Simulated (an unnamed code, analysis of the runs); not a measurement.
# Scatterers in a linear Ru chain, part 4 of 5

Which defect blocks the current most, and in which spin?

unnamed code; DFT LDA, plane waves, PAW; relaxation of a chain's period (the session's first sound run).

So far, transmission at the energy nearest the Fermi level, one spin: step 5 (the open system, 14 atoms, defect CC set into the chain) 1.34.

**7. Relaxing the junction, 12 atoms, defect one Ru replaced by B**

This step: DFT LDA, plane waves, PAW; relaxation of a junction in a chain, ends held (unnamed code).

System of this step: linear Ru chain, one Ru replaced by B. The cell holds 12 atoms: 11 Ru and 1 B. Its edges and angles: a = 7.500 Å, b = 7.500 Å, c = 24.546 Å, α = 90.0°, β = 90.0°, γ = 90.0°. Regions: held atoms, 7 atoms (7 Ru); free atoms, 5 atoms (4 Ru and 1 B). Vacuum lies along a and b. The structure's axis is c.

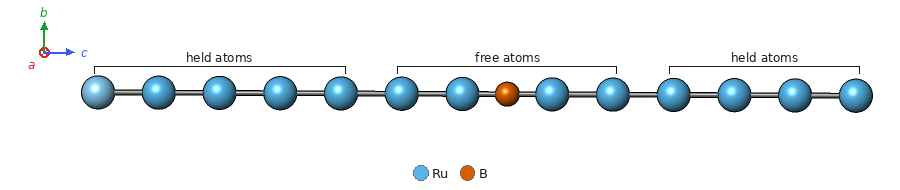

The cell of this step (ruthenium blue, boron orange). Some periodic images of atoms are drawn too.

5 atoms at the defect are free to relax, while 7 stay where the perfect chain has them, so that the ends still repeat as a lead.

Input file input.yaml:

```yaml
crystal:
  lattice:
    - [7.5, 0.0, 0.0]
    - [0.0, 7.5, 0.0]
    - [0.0, 0.0, 24.545673866]
  atoms:
    - { symbol: Ru, position: [0.5, 0.5, 0.0] }
    - { symbol: Ru, position: [0.5, 0.5, 0.087122188] }
    - { symbol: Ru, position: [0.5, 0.5, 0.174244377] }
    - { symbol: Ru, position: [0.5, 0.5, 0.261366565] }
    - { symbol: Ru, position: [0.5, 0.5, 0.348488753] }
    - { symbol: Ru, position: [0.5, 0.5, 0.435610942] }
    - { symbol: B, position: [0.5, 0.5, 0.5] }
    - { symbol: Ru, position: [0.5, 0.5, 0.564389058] }
    - { symbol: Ru, position: [0.5, 0.5, 0.651511247] }
    - { symbol: Ru, position: [0.5, 0.5, 0.738633435] }
    - { symbol: Ru, position: [0.5, 0.5, 0.825755623] }
    - { symbol: Ru, position: [0.5, 0.5, 0.912877812] }
kpoints:
  mp_grid: { grid: [1, 1, 3] }
scf:
  occupations: { method: fermi_dirac, width: 0.05 }
hamiltonian:
  xc: lda
relax:
  constraints: [{ sites: [0, 1, 2, 3, 9, 10, 11] }]
  f_tol: 0.03
  max_steps: 40
```

Launch:

```console
dft run input.yaml --threads 4 --pin off --max-ram 8192MiB --backend cpu --events-out ev --progress --plain --runs-dir out
```

Numbers of over 12 decimals in the logs are rounded to 6 here.

The log of the run:

```text
[...]
Crystal: 12 atoms, lattice volume = 1380.694 Å³
Basis set: ecut = 420 eV, 26987 PW (Γ)
Bands: 108, of which v1, the nominal top of the filled ones, is band 90 counted from 1 (89 counted from 0)
Symmetry: 16 space group operations
[...]
k-points: 2 of 3
[...]
SCF iter   1: F=—  HF=-63433.559038 eV  |F-HF|=—  |Δ(HF+E_count)|=         —  Δρ=3.07e-2  dr2=5.86e1  ethr=1.77e-3  ⟨swp⟩=6.5  Hψ=854  notcnv=0
[...]
SCF iter   9: F=-63432.740356 eV  HF=-63432.740364 eV  |F-HF|=7.83e-6  |Δ(HF+E_count)|=   2.34e-6  Δρ=1.84e-5  dr2=1.04e-5  ethr=1.26e-8  ⟨swp⟩=3.0  Hψ=738  notcnv=0
SCF 1 converged in 9 iterations: F = -63432.740356 eV  dr2 = 1.04e-5
[...]
relax step   1: F+E_penalty+E_count = -63432.74035569 eV  Δ(F+E_penalty+E_count) = +0.000e0 eV  max|allowed force component| = 1.002e1 eV/Å  Δτ_max = 0.0000 Å  (9 SCF iters, dr2 threshold 2.25e-5 eV, accepted)
[...]
SCF iter   1: F=—  HF=-63434.662396 eV  |F-HF|=—  |Δ(HF+E_count)|=         —  Δρ=1.11e-2  dr2=8.25e0  ethr=3.10e-3  ⟨swp⟩=4.5  Hψ=516  notcnv=0  defer=3
[...]
SCF iter   8: F=-63434.450413 eV  HF=-63434.450463 eV  |F-HF|=4.98e-5  |Δ(HF+E_count)|=   1.74e-6  Δρ=3.43e-5  dr2=5.43e-5  ethr=5.59e-8  ⟨swp⟩=3.0  Hψ=742  notcnv=0
SCF 2 converged in 8 iterations: F = -63434.450413 eV  dr2 = 5.43e-5
relax step   2: F+E_penalty+E_count = -63434.45041291 eV  Δ(F+E_penalty+E_count) = -1.710e0 eV  max|allowed force component| = 4.536e0 eV/Å  Δτ_max = 0.1076 Å  (8 SCF iters, dr2 threshold 1.00e-4 eV, accepted)
SCF iter   1: F=—  HF=-63435.116819 eV  |F-HF|=—  |Δ(HF+E_count)|=         —  Δρ=9.61e-3  dr2=7.50e0  ethr=3.10e-3  ⟨swp⟩=4.0  Hψ=496  notcnv=0  defer=3
[...]
SCF iter   8: F=-63434.906396 eV  HF=-63434.906424 eV  |F-HF|=2.79e-5  |Δ(HF+E_count)|=   2.00e-5  Δρ=3.65e-5  dr2=3.43e-5  ethr=5.59e-8  ⟨swp⟩=3.0  Hψ=712  notcnv=0
SCF 3 converged in 8 iterations: F = -63434.906396 eV  dr2 = 3.43e-5
relax step   3: F+E_penalty+E_count = -63434.90639576 eV  Δ(F+E_penalty+E_count) = -4.560e-1 eV  max|allowed force component| = 1.735e-1 eV/Å  Δτ_max = 0.1102 Å  (8 SCF iters, dr2 threshold 1.00e-4 eV, accepted)
[...]
relax step   4: F+E_penalty+E_count = -63434.90711207 eV  Δ(F+E_penalty+E_count) = -7.163e-4 eV  max|allowed force component| = 1.617e-2 eV/Å  Δτ_max = 0.0046 Å  (7 SCF iters, dr2 threshold 1.88e-6 eV, accepted)
[...]
SCF iter   4: F=-63434.907113 eV  HF=-63434.907113 eV  |F-HF|=4.93e-8  |Δ(HF+E_count)|=   1.01e-8  Δρ=1.37e-6  dr2=5.40e-8  ethr=5.59e-11  ⟨swp⟩=3.0  Hψ=698  notcnv=0
SCF 5 converged in 4 iterations: F = -63434.907113 eV  dr2 = 5.40e-8
relax step   5: F+E_penalty+E_count = -63434.90711281 eV  Δ(F+E_penalty+E_count) = -7.343e-7 eV  max|allowed force component| = 1.616e-2 eV/Å  Δτ_max = 0.0000 Å  (4 SCF iters, accepted)
SCF converged after 4 iterations
Free energy (F): -63434.907113 eV
[...]
Internal energy: -63434.648707 eV  (E = F + TS)
E sigma→0 (E₀):  -63434.777910 eV
Entropy (-TS):   -0.258406 eV (-21.534 meV/atom)
Fermi energy:    -2.143523 eV
[...]
--- Forces (eV/Å), atoms counted from 1 ---
  atom   1  Ru     0.00000000     0.00000000     0.00000000
  atom   2  Ru     0.00000000     0.00000000    -0.31134570
  atom   3  Ru     0.00000000     0.00000000    -0.65822934
  atom   4  Ru     0.00000000     0.00000000    -1.76447714
  atom   5  Ru     0.00000000     0.00000000     0.00696412
  atom   6  Ru     0.00000000     0.00000000    -0.01616166
  atom   7  B      0.00000000     0.00000000     0.00000000
  atom   8  Ru     0.00000000     0.00000000     0.01616166
  atom   9  Ru     0.00000000     0.00000000    -0.00696412
  atom  10  Ru     0.00000000     0.00000000     1.76447714
  atom  11  Ru     0.00000000     0.00000000     0.65822934
  atom  12  Ru     0.00000000     0.00000000     0.31134570
  max |Σ_I F_I| component: 1.67e-16 eV/Å
--- Relaxed structure (5 steps of the walk, 5 accepted, 0 SCFs on fresh bases) ---
  F+E_penalty+E_count = -63434.90711281 eV   max|allowed force component| = 1.616e-2 eV/Å
  atoms:
    - { symbol: Ru, position: [0.5, 0.5, 0.0] }
    - { symbol: Ru, position: [0.5, 0.5, 0.087122] }
    - { symbol: Ru, position: [0.5, 0.5, 0.174244377] }
    - { symbol: Ru, position: [0.5, 0.5, 0.261366565] }
    - { symbol: Ru, position: [0.5, 0.5, 0.343278] }
    - { symbol: Ru, position: [0.5, 0.5, 0.426923] }
    - { symbol: B, position: [0.5, 0.5, 0.5] }
    - { symbol: Ru, position: [0.5, 0.5, 0.573077] }
    - { symbol: Ru, position: [0.5, 0.5, 0.656722] }
    - { symbol: Ru, position: [0.5, 0.5, 0.738633435] }
    - { symbol: Ru, position: [0.5, 0.5, 0.825756] }
    - { symbol: Ru, position: [0.5, 0.5, 0.912878] }
```

The job ended after 16 s (4 threads of Arm Neoverse V2, shared host; peak memory 1.6 GiB).

Step by step:

| step | energy less that of the first step (eV) | largest force component (eV/Å) |
| --- | --- | --- |
| 1 | 0.0000 | 10.0216 |
| 2 | -1.7101 | 4.5356 |
| 3 | -2.1660 | 0.1735 |
| 4 | -2.1668 | 0.0162 |
| 5 | -2.1668 | 0.0162 |

The run keeps the 16 symmetry operations that it works with, so distortions that break them were not tested.

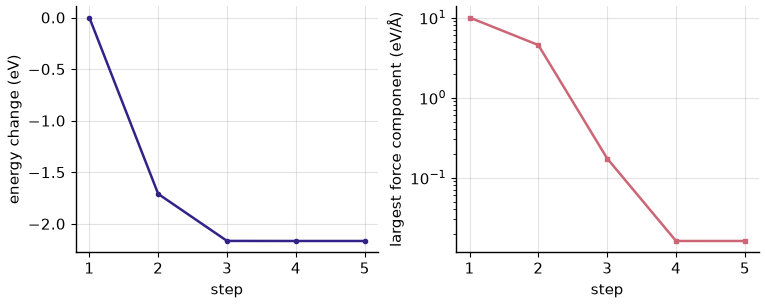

Energy and largest force along the relaxation.

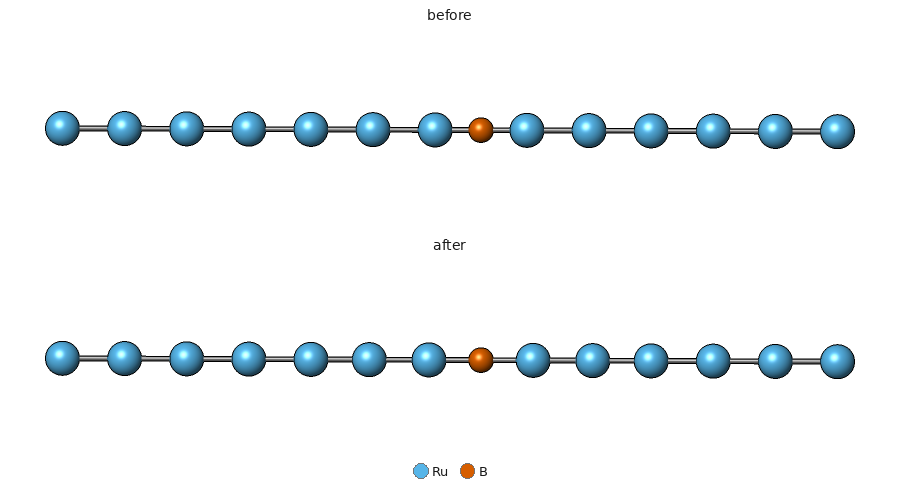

Before and after, at one scale.

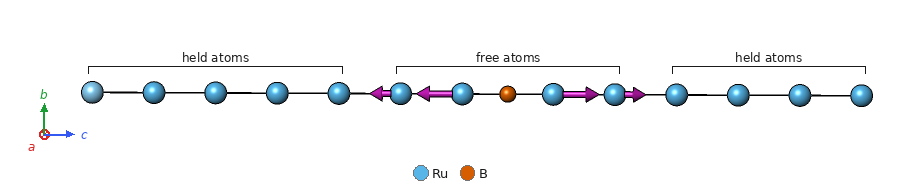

Displacements in the relaxation, exaggerated; the longest in the cell stands for 0.21 Å. Some periodic images of atoms are drawn too.

The atoms that moved most (Å):

| atom | dx | dy | dz | length |
| --- | --- | --- | --- | --- |
| Ru8 | 0.000 | 0.000 | 0.213 | 0.213 |
| Ru6 | 0.000 | 0.000 | -0.213 | 0.213 |
| Ru5 | 0.000 | 0.000 | -0.128 | 0.128 |
| Ru9 | 0.000 | 0.000 | 0.128 | 0.128 |

The relaxed structure:

```cif
data_structure
_symmetry_space_group_name_H-M 'P 1'
_symmetry_Int_Tables_number 1
_cell_length_a 7.5000
_cell_length_b 7.5000
_cell_length_c 24.5457
_cell_angle_alpha 90.000
_cell_angle_beta 90.000
_cell_angle_gamma 90.000
_cell_volume 1380.69
loop_
_atom_site_label
_atom_site_type_symbol
_atom_site_fract_x
_atom_site_fract_y
_atom_site_fract_z
_atom_site_occupancy
Ru1 Ru 0.50000 0.50000 0.00000 1
Ru2 Ru 0.50000 0.50000 0.08712 1
Ru3 Ru 0.50000 0.50000 0.17424 1
Ru4 Ru 0.50000 0.50000 0.26137 1
Ru5 Ru 0.50000 0.50000 0.34328 1
Ru6 Ru 0.50000 0.50000 0.42692 1
B7 B 0.50000 0.50000 0.50000 1
Ru8 Ru 0.50000 0.50000 0.57308 1
Ru9 Ru 0.50000 0.50000 0.65672 1
Ru10 Ru 0.50000 0.50000 0.73863 1
Ru11 Ru 0.50000 0.50000 0.82576 1
Ru12 Ru 0.50000 0.50000 0.91288 1
```

This step gave:

```yaml
energy_at_zero_smearing: -63434.7779 eV
```

The largest force component on a free atom ends at 0.016 eV/Å, under the limit of 0.03. B ends nearest to Ru at 1.79 Å and Ru at 1.79 Å.

**8. Transmission between the leads, 12 atoms, defect one Ru replaced by B**

This step: DFT LDA, plane waves, PAW; transmission of a junction in a chain (unnamed code).

The transmission is computed for this geometry in the same way.

Input file input.yaml:

```yaml
crystal:
  lattice:
    - [7.5, 0.0, 0.0]
    - [0.0, 7.5, 0.0]
    - [0.0, 0.0, 24.545673866]
  atoms:
    - { symbol: Ru, position: [0.5, 0.5, 0.0] }
    - { symbol: Ru, position: [0.5, 0.5, 0.087122188] }
    - { symbol: Ru, position: [0.5, 0.5, 0.174244377] }
    - { symbol: Ru, position: [0.5, 0.5, 0.261366565] }
    - { symbol: Ru, position: [0.5, 0.5, 0.3432784234] }
    - { symbol: Ru, position: [0.5, 0.5, 0.4269232264] }
    - { symbol: B, position: [0.5, 0.5, 0.5] }
    - { symbol: Ru, position: [0.5, 0.5, 0.5730767736] }
    - { symbol: Ru, position: [0.5, 0.5, 0.6567215766] }
    - { symbol: Ru, position: [0.5, 0.5, 0.738633435] }
    - { symbol: Ru, position: [0.5, 0.5, 0.825755623] }
    - { symbol: Ru, position: [0.5, 0.5, 0.912877812] }
kpoints:
  mp_grid: { grid: [1, 1, 5] }
scf:
  occupations: { method: fermi_dirac, width: 0.05 }
hamiltonian:
  xc: lda
output:
  transmission:
    e_range: [-2, 2]
    de: 0.035
    kmesh: [1, 1]
    reduced_basis: true
    leads: [[11, 0]]
  dos: { projected: true, e_range: [-4, 3] }
  write_potential: true
  write_density: true
  volumetric_format: npy
```

The log of the run:

```text
[...]
Crystal: 12 atoms, lattice volume = 1380.694 Å³
Basis set: ecut = 420 eV, 26987 PW (Γ)
Bands: 108, of which v1, the nominal top of the filled ones, is band 90 counted from 1 (89 counted from 0)
Symmetry: 16 space group operations
[...]
k-points: 3 of 5
[...]
SCF iter   1: F=—  HF=-63435.438414 eV  |F-HF|=—  |Δ(HF+E_count)|=         —  Δρ=2.01e-2  dr2=1.54e1  ethr=1.77e-3  ⟨swp⟩=6.7  Hψ=1291  notcnv=0
[...]
SCF iter  12: F=-63434.880436 eV  HF=-63434.880436 eV  |F-HF|=1.53e-8  |Δ(HF+E_count)|=   7.17e-9  Δρ=8.19e-7  dr2=1.97e-8  ethr=5.59e-11  ⟨swp⟩=2.0  Hψ=558  notcnv=0
SCF 1 converged in 12 iterations: F = -63434.880436 eV  dr2 = 1.97e-8
[...]
transmission: 31 of 186 steps passed
transmission: 62 of 186 steps passed
[...]
transmission: 186 of 186 steps passed
SCF converged after 12 iterations
Free energy (F): -63434.880436 eV
[...]
Internal energy: -63434.617112 eV  (E = F + TS)
E sigma→0 (E₀):  -63434.748774 eV
Entropy (-TS):   -0.263323 eV (-21.944 meV/atom)
Fermi energy:    -2.139950 eV
[...]
--- Band table (eV) ---
  k-point 0: bands = [... 86 lower, -2.3414, -2.3392, -2.1645, -2.1622, -2.0017, -1.9855, -1.9844, -1.9047, ... 14 higher]
  k-point 1: bands = [... 86 lower, -2.3516, -2.3490, -2.1540, -2.1521, -2.0699, -1.9924, -1.9911, -1.9021, ... 14 higher]
  k-point 2: bands = [... 86 lower, -2.3672, -2.3642, -2.1560, -2.1372, -2.1357, -2.0041, -2.0025, -1.9066, ... 14 higher]
--- Transmission ---
  basis      : 497 plane waves across, 31 finite elements along
  points     : 1, standing for a mesh of 1 x 1
[...]
filled         : 5.2 meV over the level at which it is neutral
    channels       : 6.000000e0 a spin
[...]
junction   : crystal 0 to crystal 0, 0.37 to 22.78 Å
    transmission   : 2.749123e0 a spin
[...]
conductance    : 3.7828e14 S/m² at 300 K (3.7827e14 on every other energy)
[...]
resistance     : 1.4336e-3 Ω µm² beyond half of each lead's own
```

The job ended after 31 s (4 threads; peak memory 2.2 GiB).

This step gave:

```
energy at zero smearing                                      : -63434.7488 eV
transmission at the energy nearest the Fermi level, one spin : 2.749
step of the lead's Hamiltonian                               : 22.3 meV
conductance of the junction                                  : 2.746 G₀
```

Table of transmission, one spin by energy, zero at the Fermi level:

| energy (eV) | transmission, one spin |
| --- | --- |
| -2.000 | 2.28 |
| -1.790 | 2.24 |
| -1.615 | 2.17 |
| -1.405 | 1.95 |
| -1.195 | 2.20 |
| -0.985 | 2.31 |
| -0.810 | 2.37 |
| -0.600 | 2.42 |
| -0.390 | 2.49 |
| -0.215 | 2.59 |
| -0.005 | 2.75 |
| 0.205 | 2.78 |
| 0.415 | 2.76 |
| 0.590 | 2.82 |
| 0.800 | 2.89 |
| 1.010 | 2.94 |
| 1.185 | 2.97 |
| 1.395 | 2.99 |
| 1.605 | 2.99 |
| 1.815 | 2.98 |

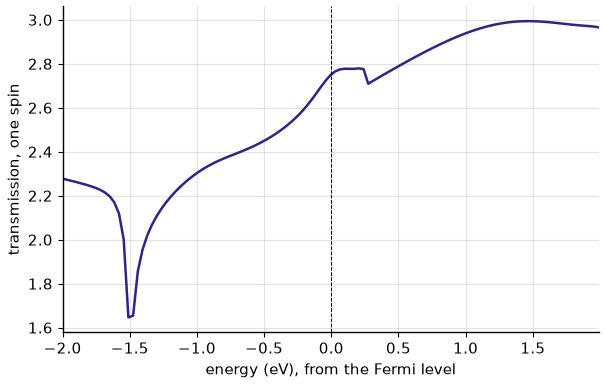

Transmission, one spin against energy.

The open channels of the lead, one spin by energy, zero at the Fermi level:

| energy (eV) | open channels of the lead, one spin |
| --- | --- |
| -2.000 | 3 |
| -1.790 | 3 |
| -1.615 | 5 |
| -1.405 | 6 |
| -1.195 | 6 |
| -0.985 | 6 |
| -0.810 | 6 |
| -0.600 | 6 |
| -0.390 | 6 |
| -0.215 | 6 |
| -0.005 | 6 |
| 0.205 | 6 |
| 0.415 | 4 |
| 0.590 | 4 |
| 0.800 | 4 |
| 1.010 | 4 |
| 1.185 | 4 |
| 1.395 | 4 |
| 1.605 | 4 |
| 1.815 | 4 |

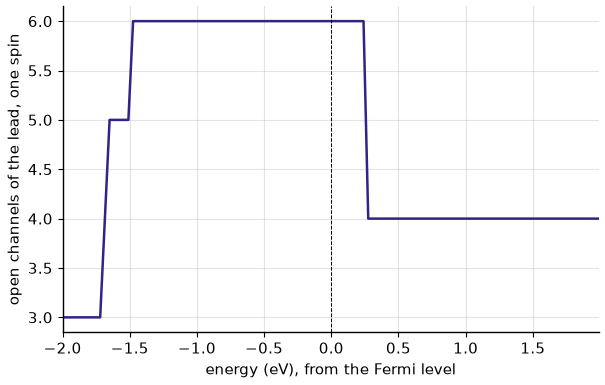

Open channels of the lead, one spin against energy.

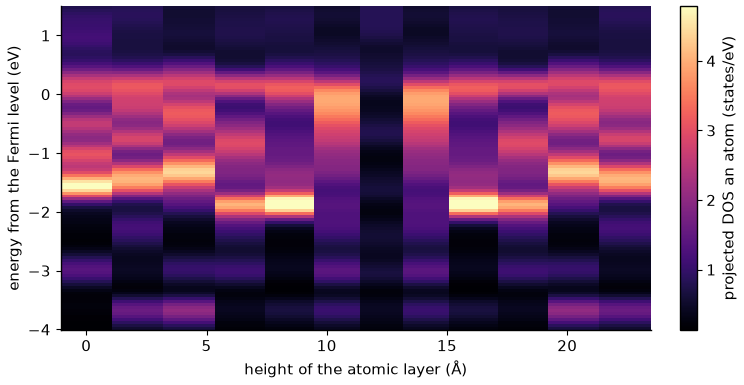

Projected DOS an atom over height of the atomic layer and energy from the Fermi level. Layers: Ru Ru Ru Ru Ru Ru B Ru Ru Ru Ru Ru (hydrogen named only where alone); broadened by a Gaussian of 0.15 eV, since few k-points sample the long cell.

The conductance is 2.75 G₀, with 6 channels a spin open in the lead. The lead's Hamiltonian steps by 22.3 meV, which the program lets pass, though it counts in the error estimate.

**9. Landauer integrals, 12 atoms**

This step: Landauer integrals over the computed T(E), interpolated linearly between its energies (analysis of the runs above).

Numbers from this step:

| Item | Value |
| --- | --- |
| conductance at 300 K, interpolated from T(E) | 2.746 G₀ |
| thermopower at 300 K | -1.383 μV/K |
| Lorenz number over L0 | 0.9939 |

T(E) held rigid; rough near sharp steps of T(E). The conductance at 300 K by shift of the leads' level:

| shift of the leads' level (eV) | conductance at 300 K (G₀) |
| --- | --- |
| -1.50 | 1.80 |
| -1.25 | 2.15 |
| -1.00 | 2.30 |
| -0.75 | 2.38 |
| -0.50 | 2.45 |
| -0.25 | 2.57 |
| 0.00 | 2.75 |
| 0.25 | 2.75 |
| 0.50 | 2.79 |
| 0.75 | 2.87 |
| 1.00 | 2.94 |
| 1.25 | 2.98 |
| 1.50 | 2.99 |

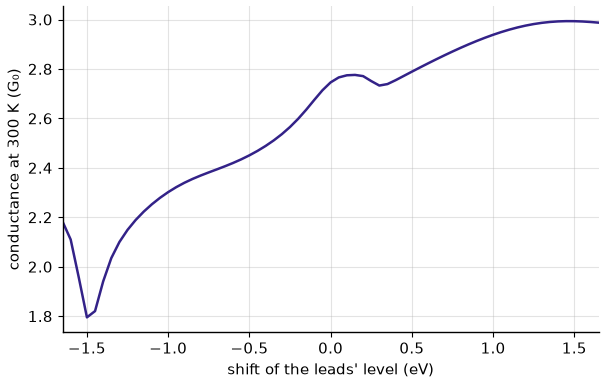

Conductance at 300 K against shift of the leads' level.

T(E) held rigid; rough near sharp steps of T(E). Thermopower at 300 K against shift of the leads' level:

| shift of the leads' level (eV) | thermopower at 300 K (μV/K) |
| --- | --- |
| -1.6 | 7.53 |
| -1.4 | -7.93 |
| -1.2 | -2.48 |
| -1.0 | -1.37 |
| -0.8 | -0.819 |
| -0.6 | -0.847 |
| -0.4 | -1.25 |
| -0.2 | -1.97 |
| 0.0 | -1.38 |
| 0.2 | 0.600 |
| 0.4 | -0.863 |
| 0.6 | -0.858 |
| 0.8 | -0.744 |
| 1.0 | -0.572 |
| 1.2 | -0.339 |
| 1.4 | -0.0806 |
| 1.6 | 0.117 |

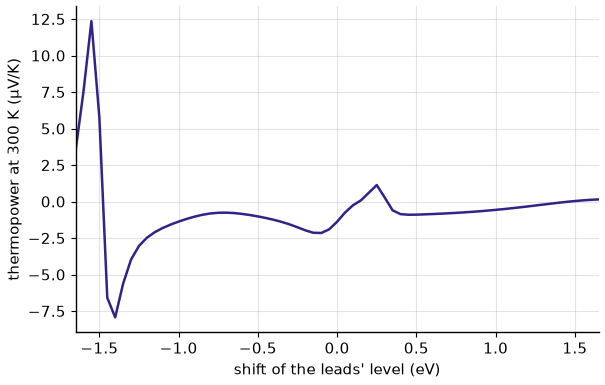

Thermopower at 300 K against shift of the leads' level.

(Part 4 of 5 ends here.)

[Logs are printed without paths, hosts, clocks, repeated set-up lines and the standing remarks that a program may print on its own settings, such as how far it seeks lower states.]

[Hosts, paths, dates, database ids (printed as entryN), source tags and the programs' standing remarks are cut or masked in the printed files.]
